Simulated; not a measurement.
## Lattice dynamics of CaTlSnH (built on the sites of a database entry of CaGaSnH)

Aim: the vibrations of CaTlSnH (built on the sites of a database entry of CaGaSnH), their spectra, and whether the structure is stable.

Main program and level: unnamed code; DFT PBEsol, scalar-relativistic, plane waves, norm-conserving pseudopotentials.

The structure was built from a prototype and need not be the compound's stable phase.

## (1) Set-up

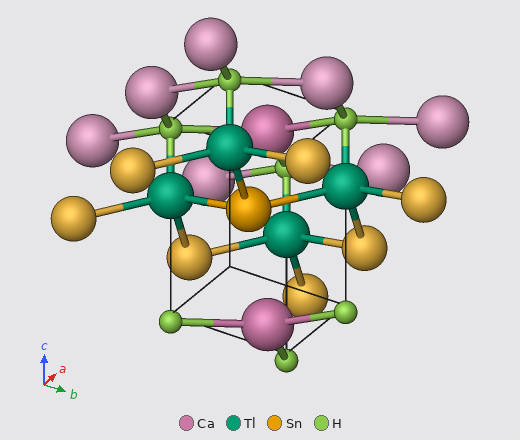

Start, viewed from a free direction; calcium pink, thallium teal, tin orange, hydrogen green. Some periodic images of atoms are drawn too.

## (2) Rough relaxation

A rough relaxation comes first, because large forces or stress need no tight tolerances yet.

input.yaml reads:

```yaml
crystal:
  lattice:
    - [4.5235, 0.0, 0.0]
    - [-2.26175, 3.91746, 0.0]
    - [0.0, 0.0, 5.12457]
  atoms:
    - { symbol: Ca, position: [0.3333333333, 0.6666666667, 0.0] }
    - { symbol: Tl, position: [0.0, 0.0, 0.6164] }
    - { symbol: Sn, position: [0.6666666667, 0.3333333333, 0.4465] }
    - { symbol: H, position: [0.0, 0.0, 0.964] }
kpoints:
  mp_grid: { grid: [6, 6, 4] }
hamiltonian:
  xc: pbesol
  pseudopotentials: { kind: nc }
scf:
  occupations: { method: gaussian, width: 0.1 }
output:
  forces: true
  stress: true
  eigenvalues: true
relax:
  adjacent_minimum: "off"
  f_tol: 0.05
  max_steps: 80
  cell: { stress_tol: 0.5 }
```

Run with:

```sh
dft run input.yaml --threads 8 --pin off --max-ram 14336MiB --backend cpu --events-out ev --progress --plain --runs-dir out
```

Numbers of over 12 decimals in the logs are rounded to 6 here.

Log:

```text
The last accepted step is kept in <dir> (removed where the run ends without a failure and the disk answers)
Engine: dft, x86_64-unknown-linux-gnu
Pseudopotentials: kind: nc
Pseudopotential: Ca, nc, valence charge 10, recommended cutoff 925.187132 eV (normal), Ca.nc.paw (PseudoDojo's, or run here from an input of PseudoDojo's: the run reads no file of this project's for it)
[...]
F+E_penalty+E_count = -4859.76374584 eV   max|allowed force component| = 3.105e-2 eV/Å   (the final SCF, on the basis selected at the relaxed cell)
  cell:  # Å, volume = 90.4673 Å³
    - [4.580682, 0, 0]
    - [-2.290341, 3.966987, 0]
    - [0, 0, 4.978527]
  atoms:
    - { symbol: Ca, position: [0.333333, 0.666667, 0.00448495] }
    - { symbol: Tl, position: [0, 0, 0.610319] }
    - { symbol: Sn, position: [0.666667, 0.333333, 0.404849] }
    - { symbol: H, position: [0, 0, 1.007247] }
[key lines of the parts left out:]
SCF converged after 4 iterations
Free energy (F): -4859.763746 eV
Fermi energy:    9.408969 eV
P = ⅓ Tr σ = 0.0719 GPa (0.719 kbar)
```

Run time: 3.3 s. Hardware: 8 threads of AMD EPYC 9R45, shared host; peak memory 0.81 GiB.

Relaxation path:

| step | energy less that of the first step (eV) | largest force component (eV/Å) | pressure (GPa) | volume (Å³) |
| --- | --- | --- | --- | --- |
| 1 | 0.0000 | 1.3647 | 2.78 | 90.81 |
| 2 | -0.2109 | 0.2497 | -0.27 | 92.38 |
| 3 | -0.2278 | 0.0970 | 0.08 | 90.71 |
| 4 | -0.2290 | 0.0312 | 0.07 | 90.47 |
| 5* | -0.2290 | 0.0310 | 0.07 | 90.47 |

Relaxation steps marked * repeat the geometry before them on a plane-wave basis chosen anew for their cell, so energy and pressure can jump there.

The run keeps the 6 symmetry operations that it works with, so distortions that break them were not tested.

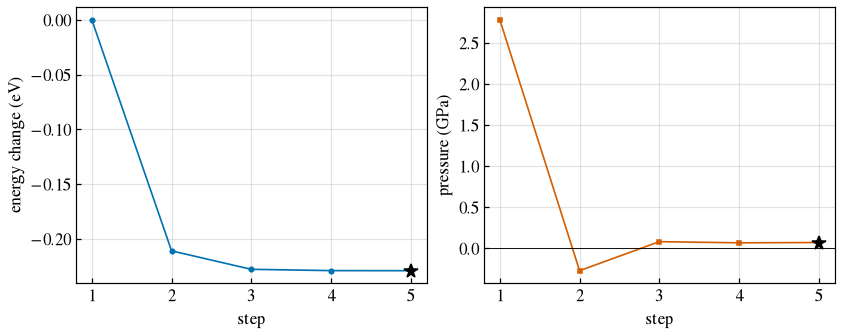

Energy and pressure along the relaxation. Stars mark steps on a basis chosen anew.

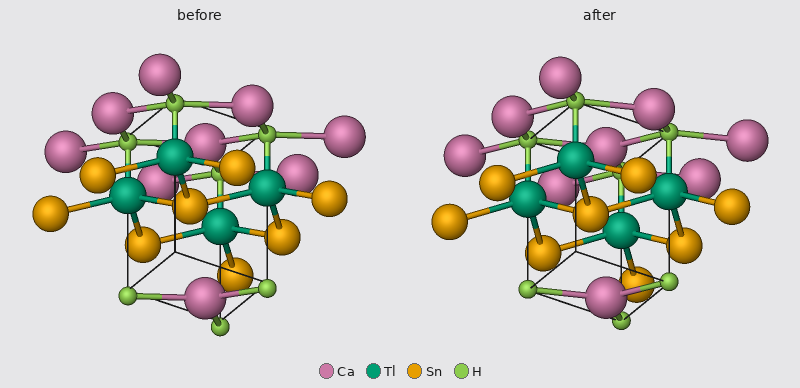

The structure before and after the relaxation, drawn at the same scale.

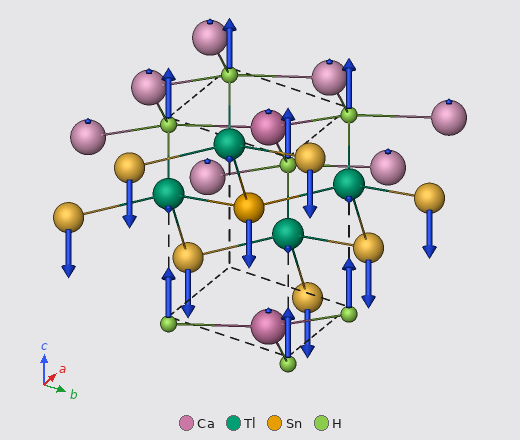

Displacements in the relaxation, exaggerated, measured against the changing cell; the longest in the cell stands for 0.22 Å. Some periodic images of atoms are drawn too.

| conventional cell, symmetrised | before | after | change |
| --- | --- | --- | --- |
| a (Å) | 4.523 | 4.581 | +1.3 % |
| b (Å) | 4.523 | 4.581 | +1.3 % |
| c (Å) | 5.125 | 4.979 | -2.8 % |
| volume (Å³/atom) | 22.70 | 22.62 | -0.4 % |

The atoms that moved most (Å, as changes of fractional coordinates times the final cell):

| atom | dx | dy | dz | length |
| --- | --- | --- | --- | --- |
| H4 | 0.000 | 0.000 | 0.215 | 0.215 |
| Sn3 | 0.000 | 0.000 | -0.207 | 0.207 |
| Tl2 | 0.000 | 0.000 | -0.030 | 0.030 |
| Ca1 | 0.000 | 0.000 | 0.022 | 0.022 |

Final coordinates:

```cif
data_structure
_symmetry_space_group_name_H-M 'P 1'
_symmetry_Int_Tables_number 1
_cell_length_a 4.5807
_cell_length_b 4.5807
_cell_length_c 4.9785
_cell_angle_alpha 90.000
_cell_angle_beta 90.000
_cell_angle_gamma 120.000
_cell_volume 90.47
loop_
_atom_site_label
_atom_site_type_symbol
_atom_site_fract_x
_atom_site_fract_y
_atom_site_fract_z
_atom_site_occupancy
Ca1 Ca 0.33333 0.66667 0.00448 1
Tl2 Tl 0.00000 0.00000 0.61032 1
Sn3 Sn 0.66667 0.33333 0.40485 1
H4 H 0.00000 0.00000 0.00725 1
```

This step gave:

```
pressure          : 0.07191 GPa
volume per atom   : 22.62 Å³
gap on the k-mesh : 0 eV
```

In this step the volume went from 22.70 to 22.62 Å³/atom.

## (3) Bringing the structure to rest

Harmonic phonons are second derivatives at a point where the forces vanish, and they are wanted at zero stress, so atoms and cell are relaxed first.

input.yaml reads:

```yaml
crystal:
  lattice:
    - [4.5806818607, 0.0, 0.0]
    - [-2.2903409304, 3.9669868581, 0.0]
    - [0.0, 0.0, 4.9785272897]
  atoms:
    - { symbol: Ca, position: [0.3333333333, 0.6666666667, 0.0044849543] }
    - { symbol: Tl, position: [0.0, 0.0, 0.6103188213] }
    - { symbol: Sn, position: [0.6666666667, 0.3333333333, 0.4048490901] }
    - { symbol: H, position: [0.0, 0.0, 1.0072471343] }
kpoints:
  mp_grid: { grid: [12, 12, 8] }
hamiltonian:
  xc: pbesol
  pseudopotentials: { kind: nc }
scf:
  occupations: { method: gaussian, width: 0.1 }
output:
  forces: true
  stress: true
  eigenvalues: true
  write_density: true
  write_potential: true
  elf: true
  volumetric_format: npy
relax:
  adjacent_minimum: "off"
  f_tol: 0.005
  max_steps: 80
  cell: { stress_tol: 0.05 }
```

Log:

```text
[...]
Crystal: 4 atoms, lattice volume = 90.467 Å³
Basis set: ecut = 979.609905 eV, 6295 PW (Γ), exchange–correlation on 96×96×108 points (8 copies of the dense FFT grid, shifted against one another)
Bands: 23, of which v1, the nominal top of the filled ones, is band 19 counted from 1 (18 counted from 0)
Symmetry: 6 space group operations
[...]
k-points: 131 of 1152 (time reversal used)
[...]
SCF iter   1: F=—  HF=-4860.898073 eV  |F-HF|=—  |Δ(HF+E_count)|=         —  Δρ=4.57e-2  dr2=3.43e0  ethr=3.10e-3  ⟨swp⟩=9.7  Hψ=19414  notcnv=0
[...]
SCF iter   8: F=-4859.760296 eV  HF=-4859.760296 eV  |F-HF|=7.71e-9  |Δ(HF+E_count)|=   4.63e-8  Δρ=6.84e-6  dr2=3.95e-8  ethr=2.63e-10  ⟨swp⟩=13.5  Hψ=29337  notcnv=0
SCF 1 converged in 8 iterations: F = -4859.760296 eV  dr2 = 3.95e-8
relax step   1: F+E_penalty+E_count = -4859.76029616 eV  Δ(F+E_penalty+E_count) = +0.000e0 eV  max|allowed force component| = 6.127e-2 eV/Å  Δτ_max = 0.0000 Å  P = +0.118 GPa  Ω = 90.467 Å³  (8 SCF iters, dr2 threshold 1.00e-7 eV, accepted)
Crystal: 4 atoms, lattice volume = 91.057 Å³
Basis set: ecut = 979.609905 eV, 6331 PW (Γ), exchange–correlation on 96×96×108 points (8 copies of the dense FFT grid, shifted against one another)
[...]
SCF iter   5: F=-4859.760682 eV  HF=-4859.760682 eV  |F-HF|=3.42e-8  |Δ(HF+E_count)|=   3.07e-7  Δρ=9.32e-6  dr2=1.23e-7  ethr=6.17e-10  ⟨swp⟩=11.3  Hψ=29420  notcnv=0
SCF 2 converged in 5 iterations: F = -4859.760682 eV  dr2 = 1.23e-7
relax step   2: F+E_penalty+E_count = -4859.76068187 eV  Δ(F+E_penalty+E_count) = -3.857e-4 eV  max|allowed force component| = 5.454e-2 eV/Å  Δτ_max = 0.0284 Å  P = +0.018 GPa  Ω = 91.057 Å³  energy of the carried Pulay correction = -4.381e-5 eV  (5 SCF iters, dr2 threshold 2.35e-7 eV, accepted)
Crystal: 4 atoms, lattice volume = 91.001 Å³
[...]
SCF iter   5: F=-4859.761180 eV  HF=-4859.761180 eV  |F-HF|=2.59e-8  |Δ(HF+E_count)|=   1.35e-7  Δρ=6.59e-6  dr2=6.80e-8  ethr=4.89e-10  ⟨swp⟩=12.5  Hψ=27471  notcnv=0
SCF 3 converged in 5 iterations: F = -4859.761180 eV  dr2 = 6.80e-8
relax step   3: F+E_penalty+E_count = -4859.76118011 eV  Δ(F+E_penalty+E_count) = -4.982e-4 eV  max|allowed force component| = 1.876e-3 eV/Å  Δτ_max = 0.0123 Å  P = -0.015 GPa  Ω = 91.001 Å³  energy of the carried Pulay correction = -3.968e-5 eV  (5 SCF iters, dr2 threshold 1.86e-7 eV, accepted)
[...]
SCF iter   6: F=-4859.761223 eV  HF=-4859.761223 eV  |F-HF|=2.18e-11  |Δ(HF+E_count)|=  7.09e-11  Δρ=1.59e-7  dr2=3.44e-11  ethr=1.00e-12  ⟨swp⟩=6.5  Hψ=19975  notcnv=0
SCF 4 converged in 6 iterations: F = -4859.761223 eV  dr2 = 3.44e-11
relax step   4: F+E_penalty+E_count = -4859.76122345 eV  Δ(F+E_penalty+E_count) = -4.333e-5 eV  max|allowed force component| = 1.959e-3 eV/Å  Δτ_max = 0.0000 Å  P = -0.013 GPa  Ω = 91.001 Å³  stress off target by 2.43e-2 GPa  SCF on the basis re-selected at this cell (its energy is not comparable with the rows above)  (6 SCF iters)
[...]
SCF converged after 6 iterations
Free energy (F): -4859.761223 eV
[...]
Internal energy: -4859.759930 eV  (E = F + TS)
E sigma→0 (E₀):  -4859.760577 eV
Entropy (-TS):   -0.001294 eV (-0.323 meV/atom)
Fermi energy:    9.378449 eV
[...]
--- Forces (eV/Å), atoms counted from 1 ---
  atom   1  Ca     0.00000000    -0.00000000    -0.00195965
  atom   2  Tl    -0.00000000     0.00000000     0.00010617
  atom   3  Sn     0.00000000    -0.00000000     0.00193017
  atom   4  H      0.00000000     0.00000000    -0.00007785
  max |Σ_I F_I| component: 1.16e-6 eV/Å
--- Stress (GPa, compression-positive) ---
       -0.024324      -0.000000       0.000000
       -0.000000      -0.024324       0.000000
        0.000000       0.000000       0.010146
  P = ⅓ Tr σ = -0.0128 GPa (-0.128 kbar)
--- Band table (eV; the first three rows and the last of 131) ---
  k-point 0: bands = [... 15 lower, 5.0041, 6.7186, 8.7078, 8.7078, 10.1439, 11.7319, 11.8036, 11.8036]
  k-point 1: bands = [... 15 lower, 4.4785, 7.1334, 8.7935, 8.7935, 10.3146, 11.5196, 11.5196, 11.9118]
  k-point 2: bands = [... 15 lower, 3.5989, 7.7495, 9.0402, 9.0402, 10.5481, 11.1087, 11.1087, 11.7908]
  k-point 130: bands = [... 15 lower, 2.2959, 4.5792, 6.2981, 7.1726, 10.0025, 11.9401, 12.1328, 12.2895]
--- Relaxed structure (3 steps of the walk, 3 accepted, 1 SCFs on fresh bases) ---
[...]
cell:  # Å, volume = 91.0012 Å³
    - [4.587075, 2.8907861106963817e-11, 0]
    - [-2.293537, 3.972523, 0]
    - [0, 0, 4.993956]
  atoms:
    - { symbol: Ca, position: [0.333333, 0.666667, 0.00517401] }
    - { symbol: Tl, position: [0, 0, 0.609038] }
    - { symbol: Sn, position: [0.666667, 0.333333, 0.408092] }
    - { symbol: H, position: [0, 0, 1.004595] }
```

Wall time 13 s (8 threads); peak memory 1.2 GiB; 1.7 min of CPU time.

Step by step:

| step | energy less that of the first step (eV) | largest force component (eV/Å) | pressure (GPa) | volume (Å³) |
| --- | --- | --- | --- | --- |
| 1 | 0.0000 | 0.0613 | 0.12 | 90.47 |
| 2 | -0.0004 | 0.0545 | 0.02 | 91.06 |
| 3 | -0.0009 | 0.0019 | -0.01 | 91.00 |
| 4* | -0.0009 | 0.0020 | -0.01 | 91.00 |

Relaxation steps marked * repeat the geometry before them on a plane-wave basis chosen anew for their cell, so energy and pressure can jump there.

The run keeps the 6 symmetry operations that it works with, so distortions that break them were not tested.

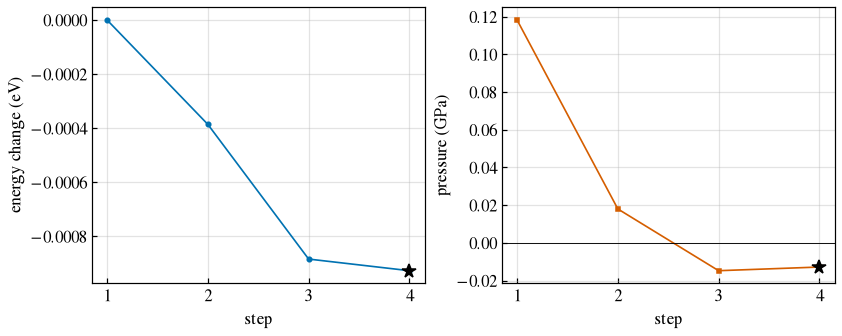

Energy and pressure along the relaxation. Stars mark steps on a basis chosen anew.

| conventional cell, symmetrised | before | after | change |
| --- | --- | --- | --- |
| a (Å) | 4.581 | 4.587 | +0.1 % |
| b (Å) | 4.581 | 4.587 | +0.1 % |
| c (Å) | 4.979 | 4.994 | +0.3 % |
| volume (Å³/atom) | 22.62 | 22.75 | +0.6 % |

The atoms that moved most (Å, as changes of fractional coordinates times the final cell):

| atom | dx | dy | dz | length |
| --- | --- | --- | --- | --- |
| Sn3 | 0.000 | 0.000 | 0.016 | 0.016 |
| H4 | 0.000 | 0.000 | -0.013 | 0.013 |
| Tl2 | 0.000 | 0.000 | -0.006 | 0.006 |

Numbers from this step:

| Item | Value |
| --- | --- |
| pressure | -0.01283 GPa |
| volume per atom | 22.75 Å³ |

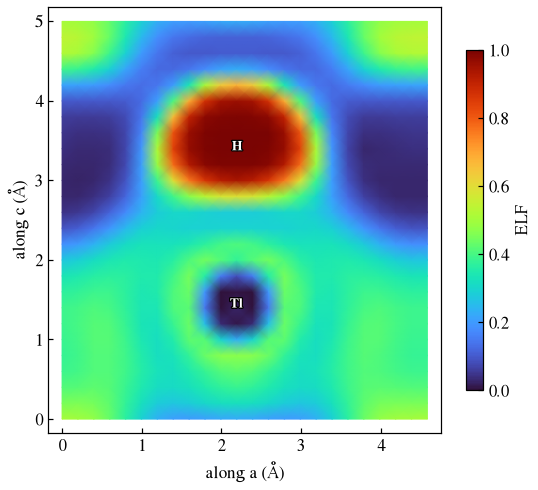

ELF in the ac plane at fractional y = 0.000, with atoms of Tl and H within 0.2 Å of it. It is the smooth field of the valence electrons, not physical close to the nuclei. The map starts off the cell's origin, so that atoms lie inside it.

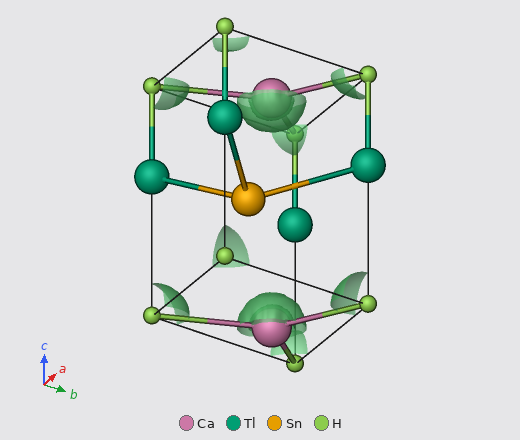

Surface of ELF = 0.85. Bonds to atoms that aren't drawn are left out.

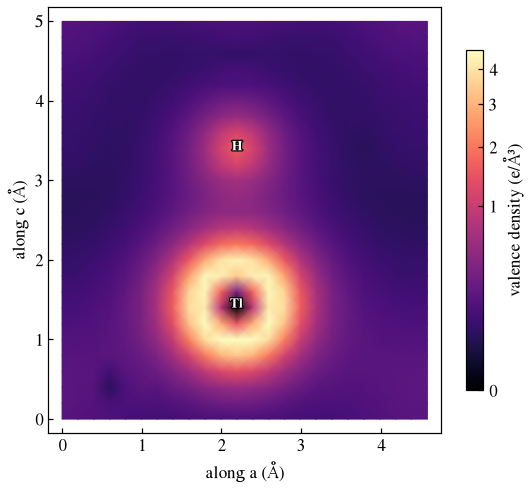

Valence density in the ac plane at fractional y = 0.000, with atoms of Tl and H within 0.2 Å of it. It is the smooth field of the valence electrons, not physical close to the nuclei. The map starts off the cell's origin, so that atoms lie inside it. The colour scale is stretched toward low values.

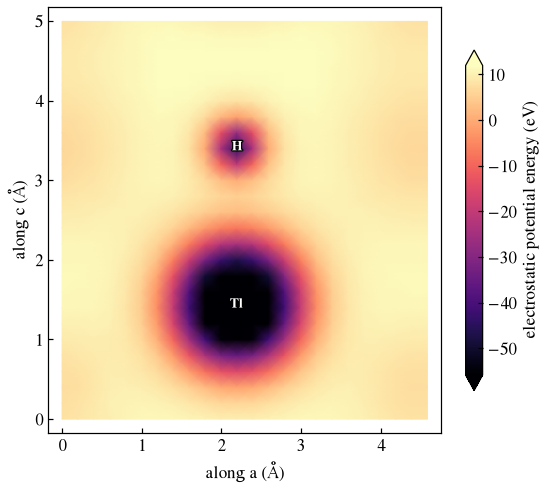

Electrostatic potential energy in the ac plane at fractional y = 0.000, with atoms of Tl and H within 0.2 Å of it. With pseudopotentials it is smooth inside the atoms' cores, unlike the true potential. The map starts off the cell's origin, so that atoms lie inside it.

In this step the volume went from 22.62 to 22.75 Å³/atom.

## (4) Relaxing to small forces for the phonons

Phonons need a cell at rest on their own settings, so the relaxation is repeated with tight tolerances on forces and stress on the k mesh and occupations of the first response run.

input.yaml, the sections that differ from step 3:

```yaml
crystal:
  lattice:
    - [4.5870746523, 0.0, 0.0]
    - [-2.2935373262, 3.972523178, 0.0]
    - [0.0, 0.0, 4.9939555578]
  atoms:
    - { symbol: Ca, position: [0.3333333333, 0.6666666667, 0.0051740131] }
    - { symbol: Tl, position: [0.0, 0.0, 0.6090382244] }
    - { symbol: Sn, position: [0.6666666667, 0.3333333333, 0.4080923874] }
    - { symbol: H, position: [0.0, 0.0, 1.004595375] }
scf:
  occupations: { method: methfessel_paxton, width: 0.2 }
relax:
  adjacent_minimum: "off"
  f_tol: 0.001
  max_steps: 60
  cell: { stress_tol: 0.01 }
# kpoints, hamiltonian, output: as in step 3
```

Log:

```text
[...]
Crystal: 4 atoms, lattice volume = 91.001 Å³
Basis set: ecut = 979.609905 eV, 6331 PW (Γ), exchange–correlation on 96×96×108 points (8 copies of the dense FFT grid, shifted against one another)
Bands: 23, of which v1, the nominal top of the filled ones, is band 19 counted from 1 (18 counted from 0)
Symmetry: 6 space group operations
[...]
--- Relaxed structure (3 steps of the walk, 3 accepted, 1 SCFs on fresh bases) ---
[...]
cell:  # Å, volume = 90.9864 Å³
    - [4.585341, 2.8856454642175283e-11, 0]
    - [-2.292671, 3.971022, 0]
    - [0, 0, 4.996919]
  atoms:
    - { symbol: Ca, position: [0.333333, 0.666667, 0.00496689] }
    - { symbol: Tl, position: [0, 0, 0.609202] }
    - { symbol: Sn, position: [0.666667, 0.333333, 0.408170] }
    - { symbol: H, position: [0, 0, 1.004561] }
[key lines of the parts left out:]
SCF converged after 10 iterations
Free energy (F): -4859.760596 eV
Fermi energy:    9.378774 eV
P = ⅓ Tr σ = 0.0007 GPa (0.007 kbar)
```

Wall time 14 s (8 threads); peak memory 1.2 GiB.

Little changed from the start: no atom moved by 0.005 Å and no cell edge by 0.1 %.

Numbers from this step:

| Property | Result |
| --- | --- |
| pressure | 6.94e-4 GPa |

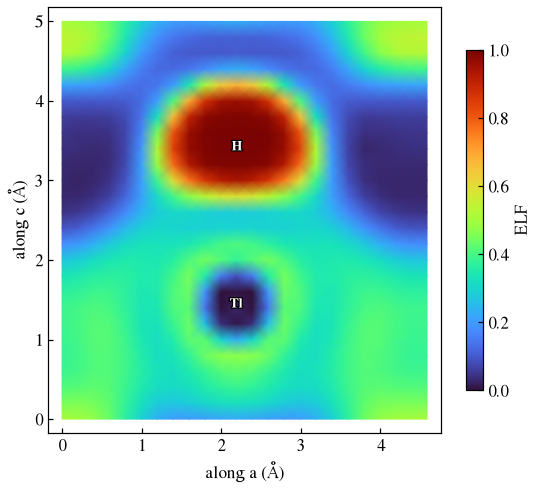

ELF in the ac plane at fractional y = 0.000, with atoms of Tl and H within 0.2 Å of it. It is the smooth field of the valence electrons, not physical close to the nuclei. The map starts off the cell's origin, so that atoms lie inside it.

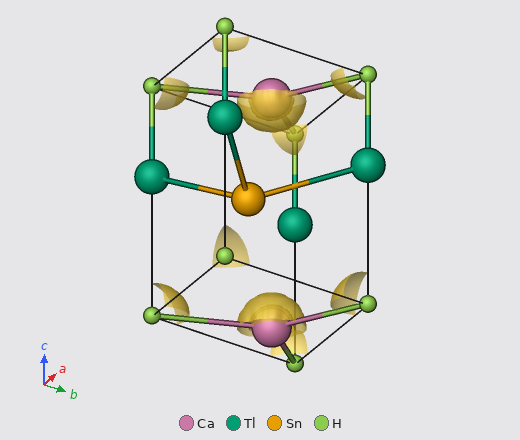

Surface of ELF = 0.85. Bonds to atoms that aren't drawn are left out.

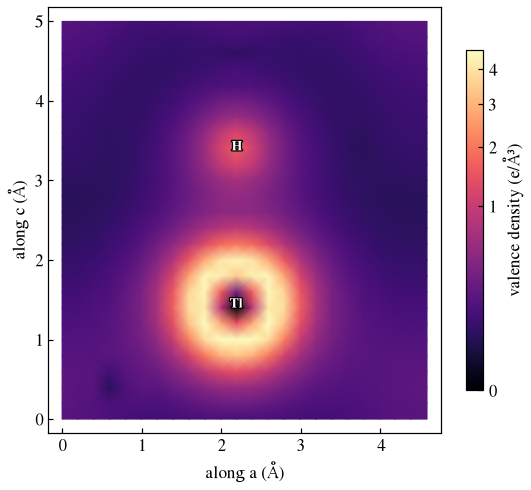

Valence density in the ac plane at fractional y = 0.000, with atoms of Tl and H within 0.2 Å of it. It is the smooth field of the valence electrons, not physical close to the nuclei. The map starts off the cell's origin, so that atoms lie inside it. The colour scale is stretched toward low values.

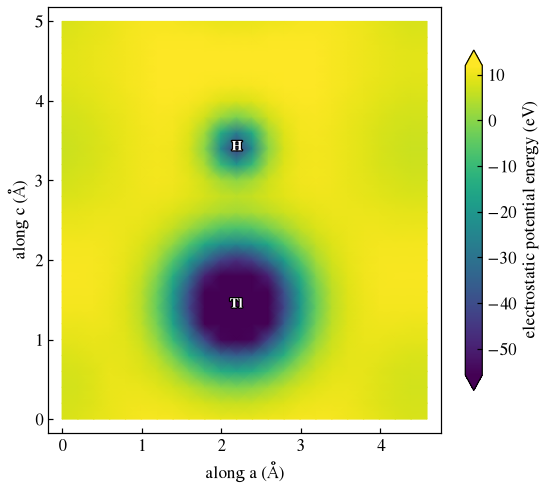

Electrostatic potential energy in the ac plane at fractional y = 0.000, with atoms of Tl and H within 0.2 Å of it. With pseudopotentials it is smooth inside the atoms' cores, unlike the true potential. The map starts off the cell's origin, so that atoms lie inside it.

The largest force component left is 0.66 meV/Å and the pressure is 0.001 GPa, within the tolerances set. The cell now holds 22.75 Å³/atom.

(Part 1 of 3 ends here.)

[Logs are printed without paths, hosts, clocks, repeated set-up lines and the standing remarks that a program may print on its own settings, such as how far it seeks lower states.]

[Hosts, paths, dates, database ids (printed as entryN), source tags and the programs' standing remarks are cut or masked in the printed files.]
